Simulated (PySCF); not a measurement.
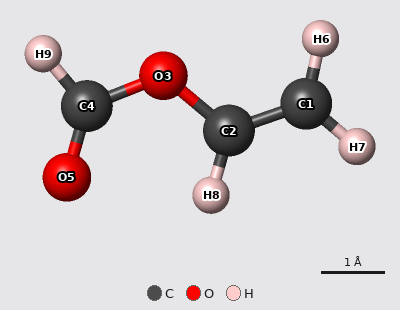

This is the input geometry for a relaxation of C3H4O2. The picture is a ball-and-stick view, seen face on.

The start comes from GFN2-xTB.

These are results of PBE0-D3(BJ)/def2-SVP geometry optimisation, gas phase in PySCF, not measurements.

```xyz
9

C    -1.7175    0.1472   -0.0789
C    -0.5105   -0.2152   -0.4681
O     0.6040    0.5102   -0.0946
C     1.7964    0.1007   -0.5133
O     2.0323   -0.8499   -1.1965
H    -1.8693    1.0146    0.5385
H    -2.5801   -0.4200   -0.3722
H    -0.2991   -1.0769   -1.0882
H     2.5573    0.7953   -0.1207
```

Q: Where does the relaxation end?

A: Over 6 geometry steps the energy falls by 2.46 kJ/mol. Largest force component: 0.84 eV/Å at the start, 0.019 eV/Å at the end. The largest move after the best rigid fit is that of H6, 0.025 Å. By element the largest moves are H 0.025 Å, O 0.021 Å, C 0.008 Å. Some distances before and after: C1–H7 1.073 → 1.090 Å, C1–H6 1.075 → 1.092 Å, O3–C4 1.328 → 1.344 Å, C1–C2 1.319 → 1.328 Å.

History of the run:

```
step  E − E(0), kJ/mol  largest force component, eV/Å
   0              0.00                         0.8447
   1             -2.38                         0.2090
   2             -1.70                         0.3603
   3             -2.35                         0.1452
   4             -2.45                         0.0387
   5             -2.44                         0.0610
   6             -2.46                         0.0191
```

The structure at the end:

```xyz
9

C    -1.7204    0.1508   -0.0733
C    -0.5087   -0.2148   -0.4764
O     0.5926    0.5144   -0.1022
C     1.8041    0.1002   -0.5120
O     2.0240   -0.8627   -1.1818
H    -1.8681    1.0282    0.5599
H    -2.5883   -0.4343   -0.3782
H    -0.2887   -1.0794   -1.1071
H     2.5671    0.8035   -0.1229
```

The PBE0-D3(BJ)/def2-SVP geometry optimisation behind this (9 atoms in its input) took 16 s of wall time on one thread (processor not recorded).
